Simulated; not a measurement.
# SrTiO3 (001), TiO2 faces on Rh(100): work function and capacitance, part 2 of 5

Wanted: Δφ, ε and EOT of SrTiO3 (001), TiO2 faces on Rh(100).

Plane-wave DFT, LDA, built-in PAW.

So far, work function, upper face (eV): step 2 (the bare metal) 5.47.

## (3) Film on the metal, relaxed, 16 atoms, units 1

System of this step: 1 unit of SrTiO3 (001), TiO2 faces on Rh(100). The cell holds 16 atoms: 8 Rh, 2 Ti, 5 O and 1 Sr. Cell: a = 3.905 Å, b = 3.905 Å, c = 29.666 Å, α = 90.0°, β = 90.0°, γ = 90.0°. Regions: metal, 8 atoms (8 Rh); film, 8 atoms (2 Ti, 5 O and 1 Sr). Vacuum lies along c.

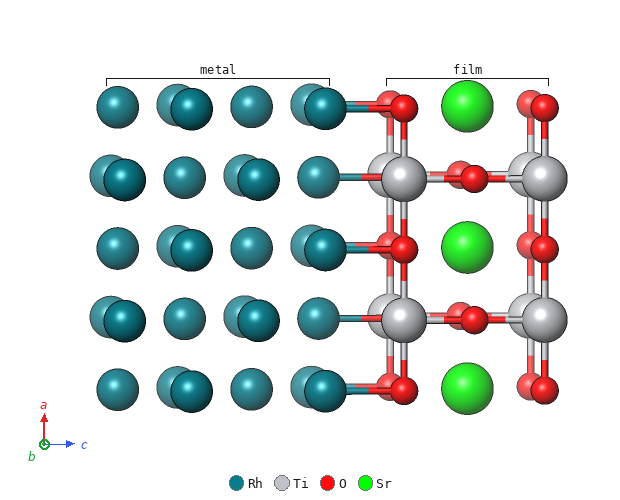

The cell of this step (rhodium blue, titanium light grey, oxygen red, strontium green). 2×1×1 cells are drawn. Some periodic images of atoms are drawn too.

The structure is relaxed first, because levels and dipoles at a surface follow the positions of the outer atoms.

input.yaml

```yaml
crystal:
  lattice:
    - [3.905, 0.0, 0.0]
    - [0.0, 3.905, 0.0]
    - [0.0, 0.0, 29.6660546782]
  atoms:
    - { symbol: Rh, position: [0.0, 0.5, 0.3033770448] }
    - { symbol: Rh, position: [0.5, 0.0, 0.3033770448] }
    - { symbol: Rh, position: [0.0, 0.0, 0.3660418732] }
    - { symbol: Rh, position: [0.5, 0.5, 0.3660418732] }
    - { symbol: Rh, position: [0.0, 0.5, 0.4287067017] }
    - { symbol: Rh, position: [0.5, 0.0, 0.4287067017] }
    - { symbol: Rh, position: [0.0, 0.0, 0.4913715301] }
    - { symbol: Rh, position: [0.5, 0.5, 0.4913715301] }
    - { symbol: Ti, position: [0.5, 0.0, 0.5649910263] }
    - { symbol: O, position: [0.0, 0.0, 0.5649910263] }
    - { symbol: O, position: [0.5, 0.5, 0.5649910263] }
    - { symbol: Sr, position: [0.0, 0.5, 0.6308069907] }
    - { symbol: O, position: [0.5, 0.0, 0.6308069907] }
    - { symbol: Ti, position: [0.5, 0.0, 0.6966229552] }
    - { symbol: O, position: [0.0, 0.0, 0.6966229552] }
    - { symbol: O, position: [0.5, 0.5, 0.6966229552] }
kpoints:
  mp_grid: { grid: [10, 10, 1] }
hamiltonian:
  xc: lda
scf:
  occupations: { method: fermi_dirac, width: 0.1 }
  convergence: { dr2_threshold: 1.0e-09 }
efield:
  axis: 3
  dipole_correction: true
  ramp_position: 0.97
  ramp_width: 0.06
relax:
  f_tol: 0.01
  max_steps: 90
  constraints: [{ sites: [0, 1, 2, 3] }]
output:
  write_potential: true
  write_density: true
  volumetric_format: npy
```

Started as:

```console
> dft run input.yaml --threads 4 --pin off --max-ram 12288MiB --backend cpu --events-out ev --progress --plain --runs-dir out
```

Numbers of over 12 decimals in the logs are rounded to 6 here.

The log of the run:

```text
[...]
Crystal: 16 atoms, lattice volume = 452.378 Å³
Basis set: ecut = 420 eV, 8915 PW (Γ)
Bands: 120, of which v1, the nominal top of the filled ones, is band 100 counted from 1 (99 counted from 0)
Symmetry: 8 space group operations
[...]
k-points: 21 of 100
[...]
SCF iter   1: F=—  HF=-61357.532091 eV  |F-HF|=—  |Δ(HF+E_count)|=         —  Δρ=2.31e-2  dr2=2.54e1  ethr=1.77e-3  p=0.106 e·Å  D=4.25e-2 V/Å  ΔV_dip=-1.26 eV  dr2_dipole=8.72e0  V_vac-E_F(+/−)=3.85/5.11 eV  ⟨swp⟩=9.0  Hψ=11741  notcnv=0
[...]
SCF iter  14: F=-61357.120913 eV  HF=-61357.120913 eV  |F-HF|=1.27e-9  |Δ(HF+E_count)|=  4.58e-10  Δρ=2.35e-7  dr2=2.21e-10  ethr=1.00e-12  p=0.106 e·Å  D=4.26e-2 V/Å  ΔV_dip=-1.26 eV  dr2_dipole=3.97e-12  V_vac-E_F(+/−)=4.17/5.44 eV  ⟨swp⟩=7.5  Hψ=16054  notcnv=0
SCF 1 converged in 14 iterations: F = -61357.120913 eV  dr2 = 2.21e-10
[...]
relax step   1: F+E_penalty+E_count = -61357.12091264 eV  Δ(F+E_penalty+E_count) = +0.000e0 eV  max|allowed force component| = 2.341e0 eV/Å  Δτ_max = 0.0000 Å  (14 SCF iters, accepted)
[...]
iter 1 solved again at ethr=2.99e-4 eV; its pass at ethr=3.10e-3 eV (dr2=5.98e-1 eV) is discarded
[...]
SCF iter  17: F=-61357.480369 eV  HF=-61357.480369 eV  |F-HF|=8.00e-11  |Δ(HF+E_count)|=  6.48e-10  Δρ=1.17e-7  dr2=1.38e-10  ethr=1.00e-12  p=0.108 e·Å  D=4.33e-2 V/Å  ΔV_dip=-1.28 eV  dr2_dipole=2.27e-11  V_vac-E_F(+/−)=4.15/5.43 eV  ⟨swp⟩=8.7  Hψ=14972  notcnv=0
SCF 2 converged in 17 iterations: F = -61357.480369 eV  dr2 = 1.38e-10
relax step   2: F+E_penalty+E_count = -61357.48036936 eV  Δ(F+E_penalty+E_count) = -3.595e-1 eV  max|allowed force component| = 1.539e0 eV/Å  Δτ_max = 0.1943 Å  (17 SCF iters, accepted)
[...]
SCF iter  12: F=-61357.699119 eV  HF=-61357.699119 eV  |F-HF|=2.04e-10  |Δ(HF+E_count)|=   8.01e-9  Δρ=3.17e-7  dr2=8.35e-10  ethr=1.00e-12  p=0.049 e·Å  D=1.96e-2 V/Å  ΔV_dip=-0.58 eV  dr2_dipole=1.30e-10  V_vac-E_F(+/−)=4.84/5.42 eV  ⟨swp⟩=9.9  Hψ=17359  notcnv=0
SCF 3 converged in 12 iterations: F = -61357.699119 eV  dr2 = 8.35e-10
relax step   3: F+E_penalty+E_count = -61357.69911908 eV  Δ(F+E_penalty+E_count) = -2.187e-1 eV  max|allowed force component| = 1.347e0 eV/Å  Δτ_max = 0.1947 Å  (12 SCF iters, accepted)
[...]
relax step   4: F+E_penalty+E_count = -61357.78890756 eV  Δ(F+E_penalty+E_count) = -8.979e-2 eV  max|allowed force component| = 3.759e-1 eV/Å  Δτ_max = 0.2000 Å  (18 SCF iters, accepted)
[...]
relax step   5: F+E_penalty+E_count = -61357.80930595 eV  Δ(F+E_penalty+E_count) = -2.040e-2 eV  max|allowed force component| = 7.950e-2 eV/Å  Δτ_max = 0.0590 Å  (11 SCF iters, accepted)
SCF iter   1: F=—  HF=-61357.810460 eV  |F-HF|=—  |Δ(HF+E_count)|=         —  Δρ=4.25e-4  dr2=4.84e-3  ethr=7.98e-6  p=0.071 e·Å  D=2.82e-2 V/Å  ΔV_dip=-0.84 eV  dr2_dipole=1.96e-3  V_vac-E_F(+/−)=4.57/5.41 eV  ⟨swp⟩=3.3  Hψ=4990  notcnv=0  defer=20
[...]
SCF iter  10: F=-61357.810236 eV  HF=-61357.810236 eV  |F-HF|=6.98e-10  |Δ(HF+E_count)|=   3.86e-9  Δρ=2.26e-7  dr2=4.14e-10  ethr=1.00e-12  p=0.064 e·Å  D=2.58e-2 V/Å  ΔV_dip=-0.77 eV  dr2_dipole=1.50e-11  V_vac-E_F(+/−)=4.64/5.41 eV  ⟨swp⟩=9.1  Hψ=16062  notcnv=0
SCF 6 converged in 10 iterations: F = -61357.810236 eV  dr2 = 4.14e-10
relax step   6: F+E_penalty+E_count = -61357.81023627 eV  Δ(F+E_penalty+E_count) = -9.303e-4 eV  max|allowed force component| = 7.271e-3 eV/Å  Δτ_max = 0.0130 Å  (10 SCF iters, accepted)
NSCF: frozen V_eff on 21 k-points
[...]
SCF converged after 10 iterations
Free energy (F): -61357.810236 eV
[...]
Internal energy: -61357.378220 eV  (E = F + TS)
E sigma→0 (E₀):  -61357.594228 eV
Entropy (-TS):   -0.432016 eV (-27.001 meV/atom)
Fermi energy:    4.739317 eV
Dipole field:    D = 0.025796 V/Å  (p = 0.064491 e·Å, saw-weighted, corrected)
Work function:   Φ+ = 4.6430 eV   Φ− = 5.4082 eV
[...]
--- Forces (eV/Å), atoms counted from 1 ---
  atom   1  Rh     0.00000000    -0.00000000     1.04178102
  atom   2  Rh     0.00000000     0.00000000     1.15020493
  atom   3  Rh    -0.00000000    -0.00000000    -1.09473517
  atom   4  Rh    -0.00000000     0.00000000    -1.09473517
  atom   5  Rh    -0.00000000     0.00000000    -0.00127145
  atom   6  Rh    -0.00000000     0.00000000    -0.00607826
  atom   7  Rh    -0.00000000     0.00000000    -0.00223081
  atom   8  Rh    -0.00000000    -0.00000000    -0.00223081
  atom   9  Ti    -0.00000000     0.00000000    -0.00224013
  atom  10  O     -0.00000000     0.00000000     0.00310286
  atom  11  O      0.00000000    -0.00000000     0.00310286
  atom  12  Sr     0.00000000    -0.00000000     0.00727096
  atom  13  O     -0.00000000    -0.00000000    -0.00359968
  atom  14  Ti     0.00000000    -0.00000000     0.00136866
  atom  15  O      0.00000000     0.00000000     0.00024223
  atom  16  O     -0.00000000    -0.00000000     0.00024223
  max |Σ_I F_I| component: 1.94e-4 eV/Å
--- Band table (eV; the first three rows and the last of 21) ---
  k-point 0: bands = [... 96 lower, 4.8573, 4.9252, 5.0339, 5.1942, 5.2784, 5.3262, 5.3585, 5.3585, ... 16 higher]
  k-point 1: bands = [... 96 lower, 4.7197, 4.9455, 5.0562, 5.0799, 5.1484, 5.2564, 5.3280, 5.3846, ... 16 higher]
  k-point 2: bands = [... 96 lower, 4.3790, 4.5292, 4.7495, 4.8661, 4.9466, 4.9563, 5.1374, 5.2011, ... 16 higher]
  k-point 20: bands = [... 96 lower, 4.3908, 4.4847, 4.7393, 4.7393, 5.1818, 5.2266, 5.2692, 5.2692, ... 16 higher]
--- Relaxed structure (6 steps of the walk, 6 accepted, 0 SCFs on fresh bases) ---
  F+E_penalty+E_count = -61357.81023627 eV   max|allowed force component| = 7.271e-3 eV/Å
  atoms:
    - { symbol: Rh, position: [0.0, 0.500000, 0.3033770448] }
    - { symbol: Rh, position: [0.500000, 0.0, 0.3033770448] }
    - { symbol: Rh, position: [0.0, 0.0, 0.3660418732] }
    - { symbol: Rh, position: [0.500000, 0.500000, 0.3660418732] }
    - { symbol: Rh, position: [-2.1508957755353227e-18, 0.500000, 0.427249] }
    - { symbol: Rh, position: [0.500000, 0, 0.426096] }
    - { symbol: Rh, position: [-5.891804990072843e-18, 0, 0.487380] }
    - { symbol: Rh, position: [0.500000, 0.500000, 0.487380] }
    - { symbol: Ti, position: [0.500000, 0, 0.552032] }
    - { symbol: O, position: [-1.4586746846913785e-17, 0, 0.555108] }
    - { symbol: O, position: [0.500000, 0.500000, 0.555108] }
    - { symbol: Sr, position: [-1.2934452030827934e-17, 0.500000, 0.622044] }
    - { symbol: O, position: [0.500000, 0, 0.617026] }
    - { symbol: Ti, position: [0.500000, 0.0, 0.677672] }
    - { symbol: O, position: [-2.4555410846708404e-17, 0, 0.679987] }
    - { symbol: O, position: [0.500000, 0.500000, 0.679987] }
```

Wall time 5.2 min (4 threads of Arm Neoverse V1, shared host); peak memory 1.9 GiB; 20 min of CPU time.

This run has no spin polarisation, although Rh and Ti can carry a moment.

The steps of the relaxation:

| step | energy less that of the first step (eV) | largest force component (eV/Å) |
| --- | --- | --- |
| 1 | 0.0000 | 2.3408 |
| 2 | -0.3595 | 1.5394 |
| 3 | -0.5782 | 1.3469 |
| 4 | -0.6680 | 0.3759 |
| 5 | -0.6884 | 0.0795 |
| 6 | -0.6893 | 0.0073 |

Forces are held to the 8 operations that the run works with; a distortion that breaks them can't arise in this run.

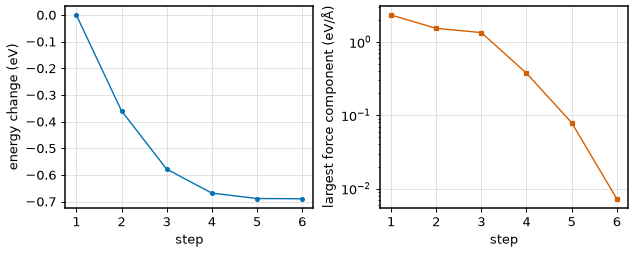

Energy and largest force along the relaxation.

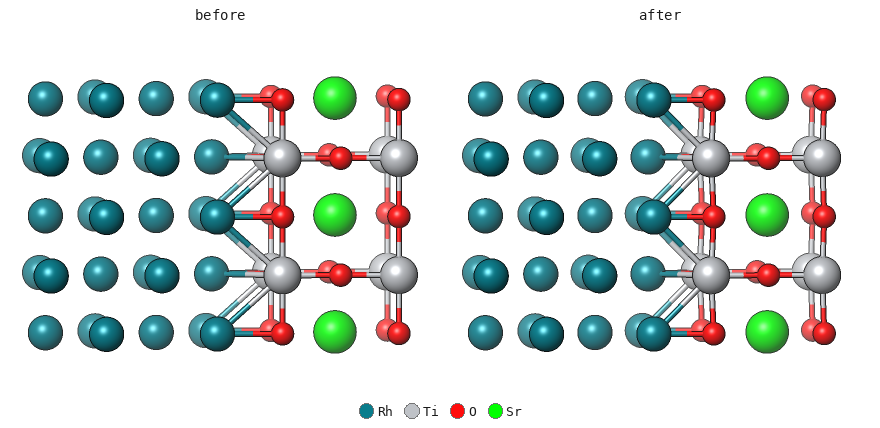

Before and after, at one scale.

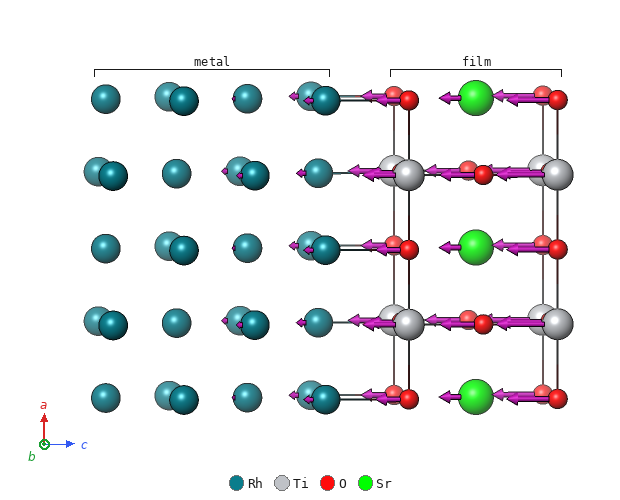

Displacements in the relaxation, exaggerated; the longest in the cell stands for 0.56 Å. 2×1×1 cells are drawn. Some periodic images of atoms are drawn too.

The atoms that moved most (Å):

| atom | dx | dy | dz | length |
| --- | --- | --- | --- | --- |
| Ti14 | 0.000 | 0.000 | -0.562 | 0.562 |
| O15 | 0.000 | 0.000 | -0.494 | 0.494 |
| O16 | 0.000 | 0.000 | -0.494 | 0.494 |
| O13 | 0.000 | 0.000 | -0.409 | 0.409 |
| Ti9 | 0.000 | 0.000 | -0.384 | 0.384 |
| O10 | 0.000 | 0.000 | -0.293 | 0.293 |
| O11 | 0.000 | 0.000 | -0.293 | 0.293 |
| Sr12 | 0.000 | 0.000 | -0.260 | 0.260 |

Numbers from this step:

* energy at zero smearing: -61357.5942 eV
* work function, upper face: 4.643 eV
* work function, lower face: 5.408 eV
* dipole along the normal: 0.06449 e·Å
* step between the vacuum levels: -0.7653 eV

Running mean over 1.859 and then 3.905 Å of the planar mean; the ramp of the sawtooth is left out. Table of electron's electrostatic potential energy less the Fermi level by z:

| z (Å) | electron's electrostatic potential energy less the Fermi level (eV) |
| --- | --- |
| 4 | 5.40 |
| 5 | 5.36 |
| 6 | 4.61 |
| 7 | 1.22 |
| 8 | -3.22 |
| 9 | -7.69 |
| 10 | -11.5 |
| 11 | -12.6 |
| 12 | -12.9 |
| 13 | -12.8 |
| 14 | -11.7 |
| 15 | -10.1 |
| 16 | -8.50 |
| 17 | -7.74 |
| 18 | -7.77 |
| 19 | -7.30 |
| 20 | -4.94 |
| 21 | -1.44 |
| 22 | 1.83 |
| 23 | 4.09 |
| 24 | 4.62 |
| 25 | 4.64 |
| 26 | 4.64 |

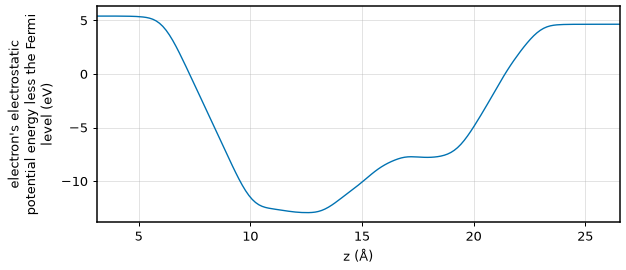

Electron's electrostatic potential energy less the Fermi level against z.

The relaxation took 6 steps and lowered the energy by 0.69 eV; the largest force on the free atoms ends at 0.0073 eV/Å.

The work function is now 4.64 eV, -0.83 eV from the bare metal.

## (4) Atoms held, 16 atoms, units 1, field 0.1 V/Å

A sawtooth potential applies the field, turning back in the middle of the vacuum. With the dipole correction the typed value is the field outside the slab. The induced dipole is small, so the SCF threshold is tight.

input.yaml

```yaml
crystal:
  lattice:
    - [3.905, 0.0, 0.0]
    - [0.0, 3.905, 0.0]
    - [0.0, 0.0, 29.6660546782]
  atoms:
    - { symbol: Rh, position: [0.0, 0.5, 0.3033770448] }
    - { symbol: Rh, position: [0.5, 0.0, 0.3033770448] }
    - { symbol: Rh, position: [0.0, 0.0, 0.3660418732] }
    - { symbol: Rh, position: [0.5, 0.5, 0.3660418732] }
    - { symbol: Rh, position: [0.0, 0.5, 0.4272494575] }
    - { symbol: Rh, position: [0.5, 0.0, 0.4260955812] }
    - { symbol: Rh, position: [0.0, 0.0, 0.4873797985] }
    - { symbol: Rh, position: [0.5, 0.5, 0.4873797985] }
    - { symbol: Ti, position: [0.5, 0.0, 0.5520321254] }
    - { symbol: O, position: [0.0, 0.0, 0.5551084219] }
    - { symbol: O, position: [0.5, 0.5, 0.5551084219] }
    - { symbol: Sr, position: [0.0, 0.5, 0.6220438255] }
    - { symbol: O, position: [0.5, 0.0, 0.6170258373] }
    - { symbol: Ti, position: [0.5, 0.0, 0.6776719526] }
    - { symbol: O, position: [0.0, 0.0, 0.6799865239] }
    - { symbol: O, position: [0.5, 0.5, 0.6799865239] }
kpoints:
  mp_grid: { grid: [10, 10, 1] }
hamiltonian:
  xc: lda
scf:
  occupations: { method: fermi_dirac, width: 0.1 }
  convergence: { dr2_threshold: 1.0e-10 }
efield:
  axis: 3
  dipole_correction: true
  ramp_position: 0.9575
  ramp_width: 0.0722
  amplitude: 0.1
output:
  write_potential: true
  write_density: true
  volumetric_format: npy
```

The log of the run:

```text
[...]
Crystal: 16 atoms, lattice volume = 452.378 Å³
Basis set: ecut = 420 eV, 8915 PW (Γ)
Bands: 120, of which v1, the nominal top of the filled ones, is band 100 counted from 1 (99 counted from 0)
Symmetry: 8 space group operations
[...]
k-points: 21 of 100
[...]
SCF iter   1: F=—  HF=-61374.788361 eV  |F-HF|=—  |Δ(HF+E_count)|=         —  Δρ=1.12e-1  dr2=1.97e2  ethr=3.10e-3  p=0.119 e·Å  D=4.77e-2 V/Å  ΔV_dip=-1.42 eV  dr2_dipole=6.84e1  V_vac-E_F(+/−)=6.89/5.62 eV  ⟨swp⟩=9.1  Hψ=11854  notcnv=0
[...]
SCF iter  17: F=-61357.822237 eV  HF=-61357.822237 eV  |F-HF|=2.76e-10  |Δ(HF+E_count)|=  1.53e-10  Δρ=6.60e-8  dr2=3.02e-11  ethr=1.00e-12  p=0.176 e·Å  D=7.02e-2 V/Å  ΔV_dip=-2.08 eV  dr2_dipole=2.43e-12  V_vac-E_F(+/−)=5.36/4.76 eV  ⟨swp⟩=12.3  Hψ=7564  notcnv=0
SCF 1 converged in 17 iterations: F = -61357.822237 eV  dr2 = 3.02e-11
[...]
SCF converged after 17 iterations
Free energy (F): -61357.822237 eV
[...]
Internal energy: -61357.390375 eV  (E = F + TS)
E sigma→0 (E₀):  -61357.606306 eV
Entropy (-TS):   -0.431862 eV (-26.991 meV/atom)
Fermi energy:    4.689780 eV
Dipole field:    D = 0.070208 V/Å  (p = 0.175520 e·Å, saw-weighted, corrected)
Work function:   not extracted (applied field tilts the vacuum); planar V_es + V_field profile in the machine report
[...]
--- Band table (eV; the first three rows and the last of 21) ---
  k-point 0: bands = [... 96 lower, 4.8081, 4.8684, 4.9833, 5.1591, 5.2292, 5.2770, 5.3102, 5.3102, ... 16 higher]
  k-point 1: bands = [... 96 lower, 4.6707, 4.8957, 5.0073, 5.0306, 5.0973, 5.2073, 5.2819, 5.3331, ... 16 higher]
  k-point 2: bands = [... 96 lower, 4.3296, 4.4794, 4.6999, 4.8150, 4.8974, 4.9066, 5.0890, 5.1541, ... 16 higher]
  k-point 20: bands = [... 96 lower, 4.3425, 4.4349, 4.6903, 4.6903, 5.1327, 5.1776, 5.2200, 5.2200, ... 16 higher]
```

Elapsed: 82 s, on 4 threads; peak memory 2.1 GiB; 5.3 min of CPU time.

The column dr2 measures how far the density is from self-consistency, as an energy; F and HF (Harris–Foulkes) agree once it is small.

This step gave:

```yaml
energy_at_zero_smearing: -61357.6063 eV
dipole_along_the_normal: 0.1755 e·Å
```

The dipole is 0.176 e·Å.

## (5) Single point, 16 atoms, units 1, field -0.1 V/Å

Edit input.yaml of step 4 so:

```diff
@@ -34,3 +34,3 @@
   ramp_width: 0.0722
-  amplitude: 0.1
+  amplitude: -0.1
 output:
```

The log of the run:

```text
[...]
Crystal: 16 atoms, lattice volume = 452.378 Å³
Basis set: ecut = 420 eV, 8915 PW (Γ)
Bands: 120, of which v1, the nominal top of the filled ones, is band 100 counted from 1 (99 counted from 0)
Symmetry: 8 space group operations
[...]
k-points: 21 of 100
[...]
SCF iter   1: F=—  HF=-61374.782838 eV  |F-HF|=—  |Δ(HF+E_count)|=         —  Δρ=1.12e-1  dr2=2.03e2  ethr=3.10e-3  p=-0.119 e·Å  D=-4.75e-2 V/Å  ΔV_dip=1.41 eV  dr2_dipole=7.19e1  V_vac-E_F(+/−)=5.59/6.89 eV  ⟨swp⟩=9.3  Hψ=11871  notcnv=0
[...]
SCF iter  18: F=-61357.809336 eV  HF=-61357.809336 eV  |F-HF|=1.75e-10  |Δ(HF+E_count)|=  1.46e-11  Δρ=4.12e-8  dr2=1.06e-11  ethr=1.00e-12  p=-0.047 e·Å  D=-1.86e-2 V/Å  ΔV_dip=0.55 eV  dr2_dipole=2.96e-13  V_vac-E_F(+/−)=3.86/6.01 eV  ⟨swp⟩=2.9  Hψ=4739  notcnv=0
SCF 1 converged in 18 iterations: F = -61357.809336 eV  dr2 = 1.06e-11
[...]
SCF converged after 18 iterations
Free energy (F): -61357.809336 eV
[...]
Internal energy: -61357.377129 eV  (E = F + TS)
E sigma→0 (E₀):  -61357.593232 eV
Entropy (-TS):   -0.432208 eV (-27.013 meV/atom)
Fermi energy:    4.777959 eV
Dipole field:    D = -0.018604 V/Å  (p = -0.046509 e·Å, saw-weighted, corrected)
Work function:   not extracted (applied field tilts the vacuum); planar V_es + V_field profile in the machine report
[...]
--- Band table (eV; the first three rows and the last of 21) ---
  k-point 0: bands = [... 96 lower, 4.8957, 4.9708, 5.0738, 5.2148, 5.3167, 5.3578, 5.3662, 5.3959, ... 16 higher]
  k-point 1: bands = [... 96 lower, 4.7577, 4.9843, 5.0942, 5.1183, 5.1886, 5.2946, 5.3626, 5.4245, ... 16 higher]
  k-point 2: bands = [... 96 lower, 4.4175, 4.5681, 4.7883, 4.9063, 4.9850, 4.9952, 5.1748, 5.2372, ... 16 higher]
  k-point 20: bands = [... 96 lower, 4.4283, 4.5236, 4.7775, 4.7775, 5.2200, 5.2646, 5.3076, 5.3076, ... 16 higher]
```

The job ended after 84 s (4 threads; peak memory 2.1 GiB; 5.5 min of CPU time).

Numbers from this step:

```
energy at zero smearing : -61357.5932 eV
dipole along the normal : -0.04651 e·Å
```

The dipole is -0.0465 e·Å.

(Part 2 of 5 ends here.)

[Logs are printed without paths, hosts, clocks, repeated set-up lines and the standing remarks that a program may print on its own settings, such as how far it seeks lower states.]

[Hosts, paths, dates, database ids (printed as entryN), source tags and the programs' standing remarks are cut or masked in the printed files.]

[Maps of the electrostatic potential energy from the program leave out the sawtooth potential of an applied field or a dipole correction, so their vacuum need not be flat; planar profiles and work functions include it.]
